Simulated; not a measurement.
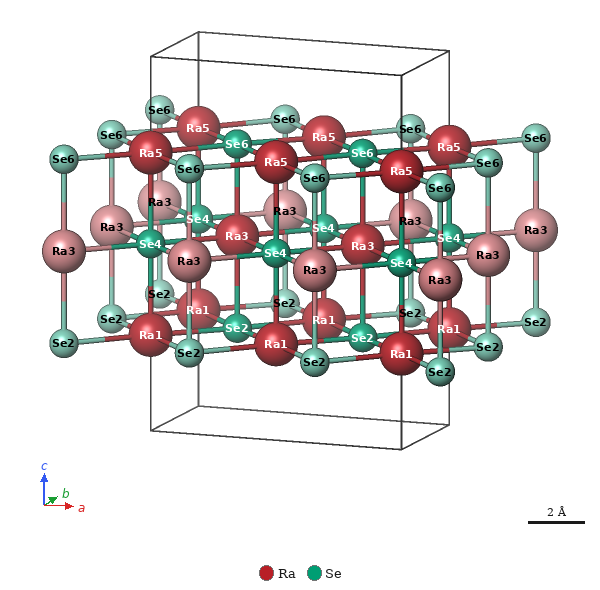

The input geometry (ball-and-stick view of the 2 × 1 repeat of the cell, with the vacuum cut short, seen slightly off an axis; neighbours outside the cell are drawn fainter; atoms are numbered from 1 in the order of the input).

Run report: RaSe, band-structure calculation (part 1 of 2)

System: RaSe (slab, 6 atoms in the cell).
Method: DFT PBE, scalar-relativistic, plane waves, PAW, no spin polarisation.

It belongs to a series of runs on one base structure; here: bands of the relaxed slab. Figures and captions count atoms from 1; the log counts them from 0 in places.

### The program's output
```
scf.n_extra_bands = 18 over 54 filled bands (N_el = 108.0): the run solves 72 bands
Engine: dft, aarch64-unknown-linux-gnu
Pseudopotentials: kind: paw
Pseudopotential: Ra, paw, valence charge 20, recommended cutoff 540 eV (normal), Ra.paw
Pseudopotential: Se, paw, valence charge 16, recommended cutoff 420 eV (normal), Se.paw
Functional definition: PBE
  parameter kappa = 0.804
  parameter beta = 0.06672455060314922
  exchange = pbe_x(kappa = kappa, mu = beta*pi^2/3)
  correlation = pbe_c(beta = beta)
Crystal: 6 atoms, lattice volume = 513.987 Å³
Basis set: ecut = 600 eV, 17195 PW (Γ), exchange–correlation on 90×90×400 points (8 copies of the dense FFT grid, shifted against one another)
Bands: 72, of which v1, the nominal top of the filled ones, is band 54 counted from 1 (53 counted from 0)
Symmetry: 8 space group operations
Space group: P4mm (ITA 99), of the structure as read, at distance tolerance 8.0e-5 Å
k-points: 10 of 36
Non-local potential: Ra, projectors of the file, l = 0: 3, l = 1: 3, l = 2: 3, l = 3: 3
Non-local potential: Se, projectors of the file, l = 0: 2, l = 1: 2, l = 2: 3, l = 3: 1
PAW form: soft (Blöchl's): semilocal exchange-correlation on the pseudo side does not see the compensation charge
PAW one-centre angular grid: Ra, 590 points (default); XC on 64 Gauss nodes
PAW one-centre angular grid: Se, 590 points (default); XC on 64 Gauss nodes
Initial density: superposition of atomic densities (neutral atoms: chi_scale 0, normalization atom)
Initial wavefunctions: pseudopotential atomic-orbital guess
Functional: x = pbe(κ = 0.804, μ = 0.2195149727645171), c = pbe(β = 0.06672455060314922)
SCF iter   1: F=—  HF=-62494.783198 eV  |F-HF|=—  |Δ(HF+E_count)|=         —  Δρ=2.14e-2  dr2=7.39e0  ethr=3.10e-3  p=0.000 e·Å  D=6.54e-10 V/Å  ΔV_dip=-0.00 eV  dr2_dipole=1.88e-7  V_vac-E_F(+/−)=6.31/6.31 eV  ⟨swp⟩=11.2  Hψ=3887  notcnv=0  defer=14
efield: sawtooth ramp at fractional position 0.9800 (placed from the atoms, in the widest stretch of the axis that holds none; the zero of the levels goes with the place), width 0.0400; the density the first Hamiltonian is built on has a dipole p = 0.000 e·Å; the dipole correction subtracts the counter field D = 6.54e-10 V/Å, which shifts the + side's vacuum level by -0.00 eV against the − side's; the planar-averaged density in the ramp window peaks in size at 1.6e-6 e/Å³
preconditioner: auto → Resta (q_TF=auto, 2.104 Å⁻¹)  ε∞=1.8  [insulator: Δε(μ)=3.009 eV  Ē_g=12.010 eV  σ=0.050 eV  W_gap=1.00  n_scr=86 (ndim 8)  ℏωp=10.6 eV  f_vac=0.489  D(μ)=0.00/eV (n_scr^D=0)  ε∞_Penn≈1.8  vacuum switching on, ρ_ref=1.0e-2 e/Å³]
SCF iter   2: F=—  HF=-62492.629991 eV  |F-HF|=—  |Δ(HF+E_count)|=    2.15e0  Δρ=7.87e-3  dr2=4.78e-1  ethr=3.10e-3  p=-0.000 e·Å  D=-1.04e-4 V/Å  ΔV_dip=0.00 eV  dr2_dipole=2.09e-7  V_vac-E_F(+/−)=4.07/4.07 eV  ⟨swp⟩=3.2  Hψ=1146  notcnv=0  defer=112
SCF iter   3: F=—  HF=-62492.590193 eV  |F-HF|=—  |Δ(HF+E_count)|=   3.98e-2  Δρ=3.72e-3  dr2=1.11e-1  ethr=4.43e-4  p=0.000 e·Å  D=2.91e-5 V/Å  ΔV_dip=-0.00 eV  dr2_dipole=1.80e-7  V_vac-E_F(+/−)=3.56/3.56 eV  ⟨swp⟩=3.1  Hψ=1085  notcnv=0  defer=112
SCF iter   4: F=—  HF=-62492.616025 eV  |F-HF|=—  |Δ(HF+E_count)|=   2.58e-2  Δρ=1.07e-3  dr2=8.13e-3  ethr=1.03e-4  p=-0.000 e·Å  D=-1.56e-4 V/Å  ΔV_dip=0.00 eV  dr2_dipole=6.18e-7  V_vac-E_F(+/−)=3.10/3.10 eV  ⟨swp⟩=3.4  Hψ=812  notcnv=0  defer=112
SCF iter   5: F=—  HF=-62492.620856 eV  |F-HF|=—  |Δ(HF+E_count)|=   4.83e-3  Δρ=2.43e-4  dr2=9.14e-4  ethr=7.53e-6  p=0.000 e·Å  D=1.28e-4 V/Å  ΔV_dip=-0.00 eV  dr2_dipole=1.24e-6  V_vac-E_F(+/−)=3.06/3.07 eV  ⟨swp⟩=2.0  Hψ=1102  notcnv=0  defer=115
SCF iter   6: F=—  HF=-62492.620944 eV  |F-HF|=—  |Δ(HF+E_count)|=   8.77e-5  Δρ=1.26e-4  dr2=1.23e-4  ethr=8.46e-7  p=-0.000 e·Å  D=-1.28e-4 V/Å  ΔV_dip=0.00 eV  dr2_dipole=3.63e-7  V_vac-E_F(+/−)=3.05/3.04 eV  ⟨swp⟩=2.4  Hψ=1084  notcnv=0  defer=112
SCF iter   7: F=—  HF=-62492.621075 eV  |F-HF|=—  |Δ(HF+E_count)|=   1.31e-4  Δρ=4.07e-5  dr2=9.91e-6  ethr=1.14e-7  p=0.000 e·Å  D=7.89e-5 V/Å  ΔV_dip=-0.00 eV  dr2_dipole=6.11e-7  V_vac-E_F(+/−)=3.05/3.05 eV  ⟨swp⟩=2.0  Hψ=839  notcnv=0  defer=112
SCF iter   8: F=—  HF=-62492.620953 eV  |F-HF|=—  |Δ(HF+E_count)|=   1.21e-4  Δρ=1.10e-5  dr2=1.71e-6  ethr=9.18e-9  p=-0.000 e·Å  D=-1.53e-4 V/Å  ΔV_dip=0.00 eV  dr2_dipole=5.93e-7  V_vac-E_F(+/−)=3.05/3.05 eV  ⟨swp⟩=2.0  Hψ=1190  notcnv=0  defer=112
SCF iter   9: F=—  HF=-62492.620954 eV  |F-HF|=—  |Δ(HF+E_count)|=   6.14e-7  Δρ=5.38e-6  dr2=4.22e-7  ethr=1.59e-9  p=0.000 e·Å  D=2.50e-5 V/Å  ΔV_dip=-0.00 eV  dr2_dipole=1.77e-7  V_vac-E_F(+/−)=3.05/3.05 eV  ⟨swp⟩=2.0  Hψ=816  notcnv=0  defer=112
SCF iter  10: F=-62492.620954 eV  HF=-62492.620954 eV  |F-HF|=2.79e-8  |Δ(HF+E_count)|=   9.50e-8  Δρ=2.47e-6  dr2=4.39e-8  ethr=9.26e-11  p=-0.000 e·Å  D=-4.13e-5 V/Å  ΔV_dip=0.00 eV  dr2_dipole=5.17e-10  V_vac-E_F(+/−)=3.05/3.05 eV  ⟨swp⟩=21.8  Hψ=6641  notcnv=0
SCF 1 converged in 10 iterations: F = -62492.620954 eV  dr2 = 4.39e-8
  greatest PAW one-centre occupation: 1.000 electrons in one spin orbital (limit 2), on the Se atom at site 1 (counted from 0), in its partial waves of l = 2
```

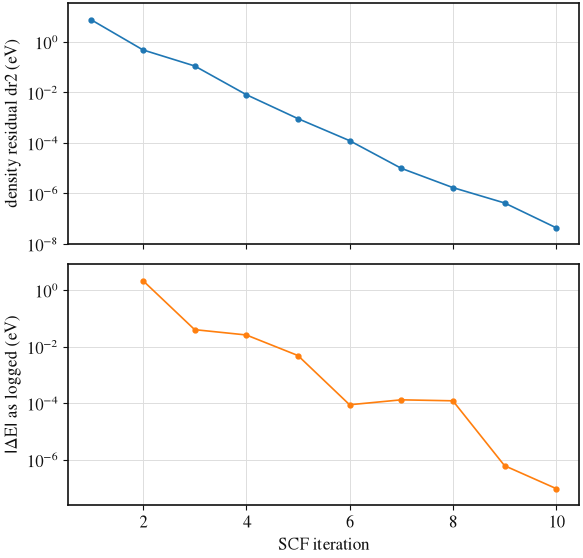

Convergence of the self-consistent field: density residual dr2 and size of the energy change against the SCF iteration. The residual falls at every step.

```
NSCF: frozen V_eff on 37 k-points
efield: sawtooth ramp at fractional position 0.9800 (kept from the solve that this one continues, or follows in the run), width 0.0400; the density the first Hamiltonian is built on has a dipole p = -0.000 e·Å; the dipole correction subtracts the counter field D = -4.13e-5 V/Å, which shifts the + side's vacuum level by +0.00 eV against the − side's; the planar-averaged density in the ramp window peaks in size at 1.7e-6 e/Å³
WARN: The output density's exchange-correlation potential varies sharply where the density is thin. Do not read a vacuum level from v_tot or v_xc, or from such a field of the output density. On a cell that repeats whose density bears no net charge and no dipole along the vacuum's axis use v_es (v_loc + v_h of the components); under efield.dipole_correction with no amplitude use v_es + v_field, which holds any external_charges[].barrier, or the levels of the report's work_function block, which leave it out; under a non-zero efield.amplitude the vacuum is tilted and has no level; on a cell that repeats and bears such a dipole with no correction it is tilted too, and efield.dipole_correction with no amplitude gives each side of its ramp a level where efield: is served; in a cell that repeats whose density bears a net charge (total_charge, or a fill off its count) it is curved and has none; of a slab under crystal.periodic whose density bears no net charge use v_es, which has a level on each side, short of where the two are joined; of another it falls or rises all the way out and has none; of a slab beside external_charges read slab_vacuum_level instead, which it has where they leave it neutral. The grid or the basis barely resolves most such structure, and the values can differ between equally converged runs; as a rule a tighter scf.convergence.dr2_threshold does not remove it. Where the density itself ripples (under the LDA too) a higher basis.ecutwfc lessens it. The files hold the spikes' plane waves up to the density's cutoff. Files: v_tot_of_output_density and the like, and their columns of v_z.tsv (output.write_potential); v_xc_of_output_density and the like, and their columns of v_comp_z.tsv (output.write_potential_components). Measured: with its Gaussian average of σ = 0.25 Å subtracted twice, the exchange-correlation potential is over 0.1 eV at 261 of the grid points where the equally averaged density (valence and model cores) is under 1e-3 e/Å³, and 2.44 eV at the most among them, at an averaged density of 2.2e-8 e/Å³. The input density's (outcome.potential() and, of a run that writes arrays, v_tot and v_xc) is over 0.1 eV, so measured, at 4 points of its own thin density, 0.103 eV at the most. See output.write_potential in the manual, Limitations
SCF converged after 10 iterations
Free energy (F): -62492.620954 eV
Harris-Foulkes:  -62492.620954 eV  (|F-HF|=2.79e-8)
Internal energy: -62492.620954 eV  (E = F + TS)
E sigma→0 (E₀):  -62492.620954 eV
Fermi energy:    2.364049 eV
Dipole field:    D = -0.000022 V/Å  (p = -0.000063 e·Å, saw-weighted, corrected)
Work function:   Φ+ = 3.0519 eV   Φ− = 3.0514 eV
Levels:          The Fermi level and band energies are counted from a zero that moves with the ramp; work functions are not
--- Per-component energies (eV) ---
  E_band       = -3540.860598
  E_kinetic    = 1330.746333
  E_local      = -67836.977480  (includes V_loc(G=0)·N_el)
  E_nonlocal   = -333.012507
  E_hartree    = 32393.822157
  E_xc         = -2109.632692
  E_vxc        = -881.154001  (∫ρ·V_xc dr)
  E_paw        = -40018.481812  (= ΣΔE_a)
  E_vpaw       = -608.097486  (= ΣTr[D̂ρ^β])
  E_aug_tail   = 0.000582  (compensation charges beyond the density's cutoff)
  E_efield     = 0.000000  (sawtooth field / dipole correction)
  E_vefield    = -0.000000  (∫n·V_field dr)
  E_ewald      = 14080.914464
  E_smearing   = -0.000000  (= −TS)
  E_closure    = 0.000000  (closes the sum)
  Σ components = -62492.620954   (vs F -62492.620954, Δ=0.00e0)
--- Forces (eV/Å), atoms counted from 1 ---
  atom   1  Ra     0.00000000     0.00000000     0.00154900
  atom   2  Se    -0.00000000     0.00000000     0.00556558
  atom   3  Ra     0.00000000     0.00000000     0.00048395
  atom   4  Se     0.00000000     0.00000000    -0.00051089
  atom   5  Ra    -0.00000000     0.00000000    -0.00106029
  atom   6  Se     0.00000000     0.00000000    -0.00604298
  max |Σ_I F_I| component: 1.56e-5 eV/Å
--- Band table (eV; the first three rows and the last of 10) ---
  k-point 0: bands = ["-61.5803", "-61.5796", "-61.5760", "-61.5760", "-61.5752", "-61.5752", "-61.5473", "-61.5465", "-61.5393", "-61.5386", "-61.1278", "-61.1212", "-61.1179", "-61.1179", "-61.1070", "-44.3152", "-44.3095", "-44.3095", "-44.3052", "-44.3023", "-43.9851", "-43.9844", "-43.9821", "-43.9814", "-43.9786", "-43.9779", "-43.9779", "-43.9779", "-43.9772", "-43.9772", "-27.5314", "-27.5307", "-27.1188", "-10.0690", "-9.6550", "-9.4154", "-9.2232", "-9.2023", "-9.2023", "-9.1881", "-9.1881", "-8.9097", "-8.8816", "-8.8816", "-8.4702", "0.1630", "0.4850", "0.8978", "0.8978", "1.0601", "1.2139", "1.2139", "1.2603", "1.2603", "3.4670", "3.4822", "3.9902", "4.2013", "4.6952", "4.7635", "5.3106", "5.3807", "5.3807", "5.5742", "5.9743", "6.0857", "6.4705", "6.5069", "6.5069", "6.8787", "6.9735", "7.2204"]
```

Run time: the PBE single point behind this (6 atoms in its input) took 3.7 min of wall time on 2 threads of Arm Neoverse V1, with a peak memory of 2.6 GiB. Launch command: `dft run input.yaml --threads 2 --pin off --max-ram 5632MiB --backend cpu --events-out ev --progress --plain --runs-dir out`. The host was shared, so the time is rough. The program was a development build.
